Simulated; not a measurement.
# Quasiparticle gap of PtS2/PtS2 (1T bilayer), part 2 of 2

How far does one-shot GW move the PBE gap of PtS2/PtS2 (1T bilayer)?

PBE, then G0W0 on it, plane waves, PAW. Known limits of the many-body steps: not at the basis limit; coarse mesh for a sheet; no spin polarisation; d states lean on the start; no spin-orbit coupling.

So far. Step 3 (Bands along the symmetry lines): The gap is indirect, with the least direct gap 0.36 eV higher.

**4. The quasiparticle correction**

G0W0 replaces the xc potential by the self-energy, built once from these orbitals. Only a window of levels is corrected, while the sums run over the empty bands that the input names. This step takes PAW set soft_1 files.

This step: G0W0 on PBE, plane waves, PAW; PAW set soft_1.

Input file input.yaml:

```yaml
crystal:
  lattice:
    - [3.5482051191, 0.0, 0.0]
    - [-1.7741025596, 3.072835771, 0.0]
    - [0.0, 0.0, 38.4]
  atoms:
    - { symbol: Pt, position: [0.0, 0.0, 0.4332705896] }
    - { symbol: S, position: [0.3333333333, 0.6666666667, 0.4651733962] }
    - { symbol: S, position: [0.6666666667, 0.3333333333, 0.4009256785] }
    - { symbol: Pt, position: [0.3333333333, 0.6666666667, 0.5667712409] }
    - { symbol: S, position: [0.0, 0.0, 0.5990743215] }
    - { symbol: S, position: [0.6666666667, 0.3333333333, 0.53471209] }
  periodic: [true, true, false]
kpoints:
  mp_grid: { grid: [6, 6, 1] }
hamiltonian:
  xc: pbe
  pseudopotentials: { kind: paw, paw: { folder: soft_1 } }
scf:
  occupations: { method: fixed }
  convergence: { dr2_threshold: 1.0e-10 }
gw:
  n_empty_bands: 617
  ecut_chi: 75.0
  qp_bands: [v2, c2]
  qp_kpoints: band_edges
  screening: { model: contour_deformation }
```

The run is started by

```
$ dft run input.yaml --threads 4 --pin off --max-ram 17510MiB --backend cpu --events-out ev --progress --plain --runs-dir out
```

Numbers of over 12 decimals in the logs are rounded to 6 here.

Output:

```text
[...]
Crystal: 6 atoms, lattice volume = 418.677 Å³
Basis set: ecut = 420 eV, 8067 PW (Γ)
Bands: 36, of which v1, the nominal top of the filled ones, is band 30 counted from 1 (29 counted from 0)
Symmetry: 6 space group operations
[...]
k-points: 7 of 36 (time reversal used)
[...]
SCF iter   1: F=—  HF=-28662.432178 eV  |F-HF|=—  |Δ(HF+E_count)|=         —  Δρ=5.22e-2  dr2=1.39e1  ethr=3.10e-3  ⟨swp⟩=7.4  Hψ=1435  notcnv=0  defer=20
[...]
SCF iter  16: F=-28659.801147 eV  HF=-28659.801147 eV  |F-HF|=1.16e-10  |Δ(HF+E_count)|=  1.09e-11  Δρ=4.79e-8  dr2=1.86e-11  ethr=1.00e-12  ⟨swp⟩=23.0  Hψ=1737  notcnv=0
SCF 1 converged in 16 iterations: F = -28659.801147 eV  dr2 = 1.86e-11
[...]
G₀W₀ screening: q 1/7
[... further progress lines ...]
SCF converged after 16 iterations
Free energy (F): -28659.801147 eV
[...]
Internal energy: -28659.801147 eV  (E = F + TS)
E sigma→0 (E₀):  -28659.801147 eV
Fermi energy:    -5.802429 eV
[...]
--- Band table (eV; the first three rows and the last of 7) ---
  k-point 0: bands = [... 26 lower, -6.7405, -6.5629, -6.5629, -6.1022, -3.2641, -3.2641, -3.0307, -3.0307, ... 2 higher]
  k-point 1: bands = [... 26 lower, -6.5916, -6.4866, -6.4267, -5.8024, -4.3264, -4.1124, -3.6299, -3.3361, ... 2 higher]
  k-point 2: bands = [... 26 lower, -7.3161, -7.1248, -6.9986, -6.5924, -4.4031, -3.7953, -3.7032, -3.3435, ... 2 higher]
  k-point 6: bands = [... 26 lower, -7.2650, -7.1301, -6.9684, -6.9552, -4.4823, -4.2774, -4.1623, -3.7952, ... 2 higher]
--- G₀W₀: contour deformation, 7 samples at zero and on the imaginary axis and 1 off it, 36 q-points, 617 empty bands' worth ---
  eigenvalues of the whole cell's RPA ε∞ on this k-mesh (on a slab, of 1 + 4πα/V) = 1.2310, 5.0536, 5.0536; static W/v taken at q = 0 is 0.378621
  bands read: the sum over 647 bands ends inside a degenerate multiplet in 1 slot, whose members it reads at an even weight; the widest, k=0: bands 647 to 648 (counted from 1) at 1/2 each
  gw.qp_kpoints: band_edges: 6 of 7 stored k-points solved, in 1 pass; an edge of the gap read off the rows below is read off those points alone
    valence top: of the k-points left out ik 3 came nearest to being solved in a further pass, in band 30 (counted from 1, as in the quasiparticle table): it holds the edge there only if its correction is more favourable than any solved in that band by at least 1.775 eV; those differ by 0.099 eV
    conduction bottom: of the k-points left out ik 3 came nearest to being solved in a further pass, in band 31 (counted from 1, as in the quasiparticle table): it holds the edge there only if its correction is more favourable than any solved in that band by at least 0.840 eV; those differ by 0.080 eV
    ik  band        ε_KS         Σx   Σc(E_QP)       V_xc       Z   E_QP_lin       E_QP  E_QP is
     0    29     -6.5629   -18.3114     1.7046   -16.3987  0.7164    -6.7724    -6.7710  root
     0    30     -6.1022   -18.4263     1.6368   -16.5925  0.7159    -6.3004    -6.2993  root
     0    31     -3.2641   -16.8815    -3.2034   -20.6899  0.6965    -2.6439    -2.6592  root
     0    32     -3.2641   -16.8815    -3.2034   -20.6899  0.6965    -2.6439    -2.6592  root
     1    29     -6.4267   -21.7212     2.5689   -18.8849  0.7119    -6.6966    -6.6941  root
     1    30     -5.8024   -20.7358     1.8871   -18.6826  0.7210    -5.9692    -5.9685  root
     1    31     -4.3264   -16.3975    -2.8185   -19.7409  0.7288    -3.7928    -3.8017  root
     1    32     -4.1124   -16.3810    -2.9103   -19.8335  0.7262    -3.5599    -3.5701  root
     2    29     -6.9986   -21.8758     2.7976   -18.8066  0.7000    -7.2727    -7.2702  root
     2    30     -6.5924   -21.9032     2.6105   -19.0500  0.7094    -6.8371    -6.8350  root
     2    31     -4.4031   -17.2543    -2.9103   -20.7163  0.7272    -3.8416    -3.8514  root
     2    32     -3.7953   -16.7465    -3.1933   -20.5088  0.7127    -3.2106    -3.2263  root
     4    29     -6.4862   -20.8935     2.3621   -18.2763  0.7130    -6.7435    -6.7413  root
     4    30     -6.1721   -21.2966     2.1837   -18.9137  0.7186    -6.3725    -6.3713  root
     4    31     -4.4556   -15.9548    -2.9722   -19.4657  0.7281    -3.9076    -3.9170  root
     4    32     -4.3014   -16.4803    -3.0362   -20.0822  0.7255    -3.7249    -3.7358  root
     5    29     -6.9007   -23.3154     2.9616   -20.0917  0.7082    -7.1654    -7.1628  root
     5    30     -6.7202   -23.5092     2.9313   -20.3301  0.7106    -6.9702    -6.9679  root
     5    31     -4.3757   -16.3082    -2.9866   -19.8368  0.7255    -3.8239    -3.8338  root
     5    32     -4.1216   -16.3576    -3.1333   -20.0580  0.7202    -3.5425    -3.5545  root
     6    29     -6.9684   -25.3861     3.4665   -21.6620  0.7053    -7.2285    -7.2260  root
     6    30     -6.9552   -25.2396     3.4494   -21.5253  0.7044    -7.2229    -7.2201  root
     6    31     -4.4823   -16.7012    -3.0834   -20.3543  0.7255    -3.9018    -3.9126  root
     6    32     -4.2774   -16.2238    -3.2416   -20.0266  0.7215    -3.7048    -3.7162  root
```

Wall time 10 min (4 threads of Arm Neoverse V2, shared host); peak memory 7.4 GiB.

This step gave:

```yaml
bands_summed: 647
plane_waves_in_the_screening_matrix: 673
q_points_in_the_mesh: 36
g0w0_gap_on_the_mesh: 2.052 eV
k_of_the_valence_top: 0, 0.1667, 0
k_of_the_conduction_bottom: 0.1667, 0.1667, 0
starting_gap_on_the_mesh: 1.320 eV
z_at_the_valence_top: 0.7210
z_at_the_conduction_bottom: 0.7281
least_direct_g0w0_gap_on_the_computed_points: 2.167 eV
```

The gap on the mesh goes from 1.32 eV to 2.05 eV, a correction of +0.73 eV, though a band edge has moved to another state. The start differs from the 1.04 eV found before because this mesh misses an edge.

Limits: finite bands, cutoff and mesh; coarse mesh for a sheet; no spin polarisation; d states lean on the start; no spin-orbit coupling. v1 is the top filled band, c1 the lowest empty one. The levels before and after the correction (eV, zero at the valence-band top of each column):

```csv
,conduction bottom,valence top
Kohn-Sham,1.32,0.00
G0W0,2.05,0.00
```

```csv
,level,occupation,energy (eV)
Kohn-Sham,(0 0.167 0) v2,2,-0.624
Kohn-Sham,(0 0.167 0) v1,2,0.000
Kohn-Sham,(0 0.167 0) c1,0,1.476
Kohn-Sham,(0 0.167 0) c2,0,1.690
Kohn-Sham,(0.167 0.167 0) v2,2,-0.684
Kohn-Sham,(0.167 0.167 0) v1,2,-0.370
Kohn-Sham,(0.167 0.167 0) c1,0,1.347
Kohn-Sham,(0.167 0.167 0) c2,0,1.501
G0W0,(0 0.167 0) v2,2,-0.726
G0W0,(0 0.167 0) v1,2,0.000
G0W0,(0 0.167 0) c1,0,2.167
G0W0,(0 0.167 0) c2,0,2.398
G0W0,(0.167 0.167 0) v2,2,-0.773
G0W0,(0.167 0.167 0) v1,2,-0.403
G0W0,(0.167 0.167 0) c1,0,2.052
G0W0,(0.167 0.167 0) c2,0,2.233
```

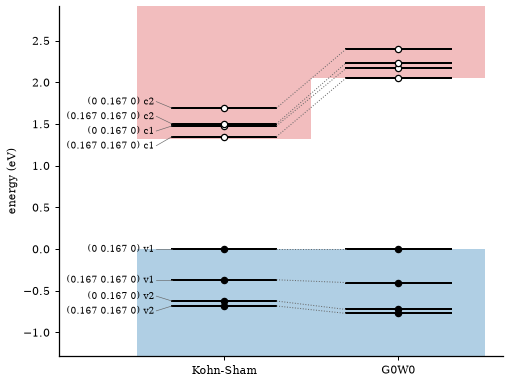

Levels before and after the correction. Shaded: valence and conduction bands. Filled marks are occupied levels, open marks empty ones.

How the two edges are built up, in eV (the quasiparticle level is the starting level plus Σx plus Σc less Vxc):

```csv
run,edge,start,Σx,Σc,Vxc,Z,QP
G0W0,valence top,-5.80,-20.74,1.89,-18.68,0.72,-5.97
G0W0,conduction bottom,-4.46,-15.95,-2.97,-19.47,0.73,-3.92
```

 Where G0W0 reorders the edges (G0W0), the two states listed lie further apart at the start than the starting gap.

**5. Spin-orbit coupling**

The many-body steps leave out spin-orbit coupling, so its effect is taken from a two-component run, with twice the bands.

This step: DFT, PBE with spin-orbit coupling, plane waves, PAW; PAW set soft_1.

Edit input.yaml of step 4 so:

```diff
@@ -15,13 +15,23 @@
   mp_grid: { grid: [6, 6, 1] }
+  band_path:
+    path:
+      - [0.0, 0.0, 0.0]
+      - [0.5, 0.0, 0.0]
+      - [0.3333333333, 0.3333333333, 0.0]
+      - [0.0666666667, 0.0666666667, 0.0]
+      - [0.25, 0.0, 0.0]
+      - [0.2, 0.0, 0.0]
+    npoints: 1
 hamiltonian:
   xc: pbe
-  pseudopotentials: { kind: paw, paw: { folder: soft_1 } }
+  pseudopotentials: { kind: paw_fr, paw: { folder: soft_1 } }
 scf:
-  occupations: { method: fixed }
-  convergence: { dr2_threshold: 1.0e-10 }
-gw:
-  n_empty_bands: 617
-  ecut_chi: 75.0
-  qp_bands: [v2, c2]
-  qp_kpoints: band_edges
-  screening: { model: contour_deformation }
+  occupations: { method: fermi_dirac, width: 0.02 }
+  n_extra_bands: 12
+magnetization:
+  noncollinear: true
+  spin_orbit: true
+output:
+  eigenvalues: true
+  forces: true
+  stress: true
```

Output:

```text
[...]
non-collinear run that drives no moment, with spin-orbit: no starting moment large enough to seed its density (crystal.atoms[].spin), no starting occupations that ask for one, no magnetisation constraint and no magnetic field, so the semilocal B_xc is pinned to zero
Crystal: 6 atoms, lattice volume = 418.677 Å³
Basis set: ecut = 420 eV, 8067 PW (Γ), exchange–correlation on 48×48×540 points (8 copies of the dense FFT grid, shifted against one another)
Bands: 72, of which v1, the nominal top of the filled ones, is band 60 counted from 1 (59 counted from 0)
Symmetry: 6 space group operations + 6 with time reversal
[...]
k-points: 7 of 36 (time reversal used)
Projection manifold: j_resolved (fully-relativistic pseudo-atomic orbitals)
[...]
SCF iter   1: F=—  HF=-28732.117086 eV  |F-HF|=—  |Δ(HF+E_count)|=         —  Δρ=5.36e-2  dr2=1.53e1  dr2_m=0.00e0 (ungated)  ethr=3.10e-3  |M|=0.00e0 ∫|m|=0.00e0 μB  |m|>n=0.0e0 m-floor=0.0e0 τ_xc=0.0e0  β_m=0.30  ⟨swp⟩=20.9  Hψ=4361  notcnv=0
[...]
spin=Noncollinear: Resta preconditioning applied to the charge; magnetization (m_x, m_y, m_z) channels mix plain (no charge-response kernel on spin).
SCF iter   2: F=—  HF=-28729.259855 eV  |F-HF|=—  |Δ(HF+E_count)|=    2.86e0  Δρ=1.85e-2  dr2=4.97e-1  dr2_m=0.00e0 (ungated)  ethr=3.10e-3  |M|=0.00e0 ∫|m|=0.00e0 μB  |m|>n=0.0e0 m-floor=0.0e0 τ_xc=0.0e0  β_m=0.32  ⟨swp⟩=4.4  Hψ=1488  notcnv=0  defer=28
[...]
SCF iter  13: F=-28729.201898 eV  HF=-28729.201898 eV  |F-HF|=1.09e-8  |Δ(HF+E_count)|=   3.63e-8  Δρ=1.13e-6  dr2=2.65e-8  dr2_m=0.00e0 (ungated)  ethr=1.67e-10  |M|=0.00e0 ∫|m|=0.00e0 μB  |m|>n=0.0e0 m-floor=0.0e0 τ_xc=0.0e0  ⟨swp⟩=22.1  Hψ=3354  notcnv=0
SCF 1 converged in 13 iterations: F = -28729.201898 eV  dr2 = 2.65e-8
[...]
SCF converged after 13 iterations
Magnetization: |M| = 0.0000 μB,  M = (+0.0000, +0.0000, +0.0000) μB
Absolute magnetization: 0.0000 μB (∫|m|)
  site 0: m = (+0.0000, +0.0000, +0.0000) μB, |m| = 0.0000 μB  (R = 0.98 Å)
  site 1: m = (+0.0000, +0.0000, +0.0000) μB, |m| = 0.0000 μB  (R = 0.98 Å)
  site 2: m = (+0.0000, +0.0000, +0.0000) μB, |m| = 0.0000 μB  (R = 0.99 Å)
  site 3: m = (+0.0000, +0.0000, +0.0000) μB, |m| = 0.0000 μB  (R = 0.99 Å)
  site 4: m = (+0.0000, +0.0000, +0.0000) μB, |m| = 0.0000 μB  (R = 0.99 Å)
  site 5: m = (+0.0000, +0.0000, +0.0000) μB, |m| = 0.0000 μB  (R = 0.99 Å)
Free energy (F): -28729.201898 eV
[...]
Internal energy: -28729.201898 eV  (E = F + TS)
E sigma→0 (E₀):  -28729.201898 eV
Fermi energy:    -5.129599 eV
[...]
--- Forces (eV/Å), atoms counted from 1 ---
  atom   1  Pt    -0.00000000    -0.00000000    -0.11015190
  atom   2  S     -0.00000000     0.00000000    -0.02770396
  atom   3  S      0.00000000    -0.00000000    -0.11504775
  atom   4  Pt     0.00000000    -0.00000000     0.10363713
  atom   5  S      0.00000000    -0.00000000     0.11708590
  atom   6  S     -0.00000000     0.00000000     0.03221389
  max |Σ_I F_I| component: 3.33e-5 eV/Å
--- 2D stress c σ (N/m, compression-positive) ---
        3.172224       0.000000       0.000000
        0.000000       3.172224       0.000000
        0.000000       0.000000       0.000000
  P = ½ c Tr σ = 3.1722 N/m
--- Band table (eV; the first three rows and the last of 7) ---
  k-point 0: bands = [... 56 lower, -6.4742, -6.4742, -6.0993, -6.0993, -3.3867, -3.3867, -3.1572, -3.1572, ... 8 higher]
  k-point 1: bands = [... 56 lower, -6.3590, -6.3260, -5.7928, -5.7922, -4.3333, -4.2999, -4.1259, -4.0955, ... 8 higher]
  k-point 2: bands = [... 56 lower, -6.8860, -6.8718, -6.5384, -6.5108, -4.3816, -4.3707, -3.8005, -3.7976, ... 8 higher]
  k-point 6: bands = [... 56 lower, -7.0294, -6.9261, -6.8719, -6.8652, -4.4947, -4.4102, -4.3093, -4.2074, ... 8 higher]
```

Elapsed: 37 s, on 4 threads; peak memory 2.2 GiB; 2.4 min of CPU time.

Numbers from this step:

| Item | Value |
| --- | --- |
| gap | 1.053 eV |
| valence top at | k = (0.067, 0.067, 0.000) |
| conduction bottom at | k = (0.250, 0.000, 0.000) |
| least direct gap | 1.381 eV |
| cell height | 38.4 Å |
| thickness between outer atoms | 7.609 Å |
| ionisation potential (top face) | 5.678 eV |
| electron affinity (top face) | 4.624 eV |

The gap stands +0.02 eV against PBE.

With spin-orbit coupling the PBE gap goes from 1.036 eV to 1.053 eV, a change of +0.017 eV, read at the same corners and edge points and on the mesh. Added to the G0W0 gap, 2.052 eV, it gives 2.069 eV.

**6. Summary of results**

| Quantity | Value |
| --- | --- |
| PBE gap | 1.04 eV, indirect |
| G0W0 gap on the mesh | 2.05 eV, from k = (0.000, 0.167, 0.000) to k = (0.167, 0.167, 0.000) |
| with the spin-orbit change | 2.07 eV |
| GW settings | 6×6×1 mesh, 617 empty bands, screening to 75 eV, PAW set soft_1 files |
| known limits | not at the basis limit; coarse mesh for a sheet; no spin polarisation; d states lean on the start |

The correction moves the gap on the mesh from 1.32 eV to 2.05 eV (+0.73 eV). The two states that bound the G0W0 gap shift by −0.17 and +0.54 eV on the run's own scale; in a sheet such absolute shifts are far from their band limit. G0W0 reorders the edges: its gap runs from (0.000, 0.167, 0.000) to (0.167, 0.167, 0.000), states that lie 1.35 eV apart in PBE. Like for like they move by +0.70 eV; the correction varies over the zone, so a rigid shift is only rough here. Z is 0.72 and 0.73 at the edges, as usual for well-defined quasiparticles. The GW step took 10 min, about 73 times the 8.2 s of the PBE step. The run is at finite bands, cutoff and mesh; with a second rung (279 bands and 41 eV gave 1.99 eV, 647 bands and 75 eV 2.05 eV), a line in one over the bands estimates the limit at 2.10 eV on this mesh. The mesh in the plane is coarse for a sheet; gap and any exciton binding can still move on denser ones. The runs have no spin polarisation. For a closed low-spin shell that is the natural state; where a d or f shell is open it is a constraint, and the gap is then not the crystal's own. With d states at the gap, one-shot GW leans hard on its start.

[Paths, hosts, dates, memory and timing lines, banners, echoed tables and standing remarks are left out of the program output.]

[Logs are printed without paths, hosts, clocks, repeated set-up lines and the standing remarks that a program may print on its own settings, such as how far it seeks lower states.]

[Runs of the session that timed out or met a known fault of the program may be left out.]

[Cells called generated may have been cut or substituted from an entry of the Crystallography Open Database or the Materials Project.]

[Hosts, paths, dates, database ids (printed as entryN), source tags and the programs' standing remarks are cut or masked in the printed files.]
